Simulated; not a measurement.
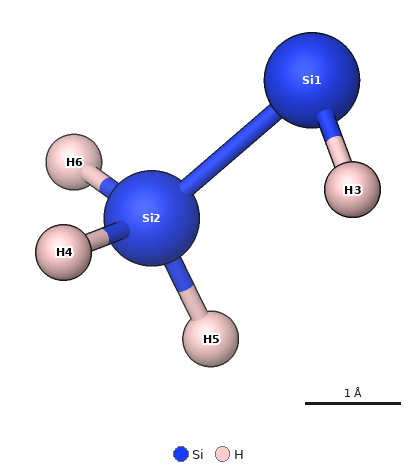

*The structure (ball-and-stick view, seen at a tilt; atoms are numbered from 1 in the order of the input).*

Single-point calculation of Si2H4

- system: Si2H4
- method: r2SCAN/def2-TZVP, RKS

The geometry was optimised with PBE0/def2-SVP.

## Input
```yaml
crystal:
  periodic: [false, false, false]
  atoms:
    - symbol: Si
      position_ang: [-0.045097, 1.246089, -0.484431]
    - symbol: Si
      position_ang: [0.270911, -0.693869, 0.883056]
    - symbol: H
      position_ang: [1.458600, 1.203699, -0.788700]
    - symbol: H
      position_ang: [1.208028, -0.321537, 1.996836]
    - symbol: H
      position_ang: [0.915611, -1.791596, 0.088071]
    - symbol: H
      position_ang: [-0.981053, -1.236586, 1.496668]
basis:
  gaussian: {orbitals: def2-TZVP}
hamiltonian: {xc: {name: r2SCAN}}
```

Hardware: 1 thread of Arm Neoverse V1, 24 GiB of memory available, shared host.

Run as:
```bash
dft run run.yaml --threads 1 --pin off --max-ram 3480MiB --events-out events.jsonl --progress --plain --runs-dir runs
```

## Output
```
Functional definition: r2SCAN
  name "r2SCAN"
  parameter k0 = 0.174
  parameter k1 = 0.065
  parameter a1 = 4.9479
  exchange = r2scan_x(k0 = k0, k1 = k1, a1 = a1)
  correlation = r2scan_c
680 factors; their error is unknown
mean field evaluation 1: about -15815.8674 eV, gradient 1.5e1 eV
mean field evaluation 2: about -15815.9666 eV, gradient 1.4e1 eV
mean field evaluation 4: about -15816.8608 eV, gradient 5.2e-1 eV
mean field evaluation 8: about -15816.8473 eV, gradient 5.2e-2 eV
mean field -15816.84730313 eV, -581.2584173459 hartree, gradient 6.3e-5 eV, S^2 0.000000; 0 other end points of the search recorded, 0 dependent functions left out
reference -15816.84731503 eV, -581.2584177831 hartree; 16, 16 occupied and 82, 82 virtual orbitals, 680 factors
Total energy: -15816.84731503 eV, -581.2584177831 hartree
```

## Summary

- outcome: converged
- total energy: −581.258418 hartree
- basis functions: 98
- SCF solution under orbital rotations: stable
- wall time: 2.9 s
- peak memory: 0.12 GiB
